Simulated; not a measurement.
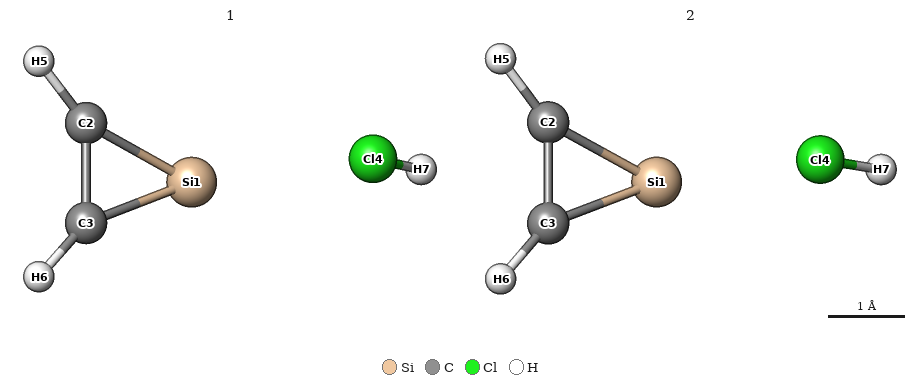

Two geometries of C₂H₃ClSi, drawn at one scale. One is the start of a relaxation, the other its converged end. Style: ball-and-stick. Shown face on.

Method: RKS PBE0-D4/def2-TZVP. Set-up: force threshold 0.005 eV/Å; at most 200 steps.

Q: Which of the two is the end point?

A: Structure 1 is the relaxed one. After 10 geometry steps the energy has fallen by 1.16 kcal/mol. The largest force component goes from 0.87 to 0.0025 eV/Å. Cl4 moves most after the best rigid fit: 0.19 Å. Largest moves by element: Cl 0.19 Å, Si 0.07 Å, H 0.04 Å, C 0.03 Å. Near-neighbour distances that change, for instance: Si1–Cl4 3.188 → 3.417 Å, Si1–C2 1.855 → 1.819 Å, C2–H5 1.103 → 1.084 Å, Cl4–H7 1.299 → 1.280 Å. The run took 58 s on 2 threads of Arm Neoverse N1 (shared host).

Limits of the set-up: the start holds two separate molecules, 3.2 Å apart at their closest, whose relative position is a soft coordinate.
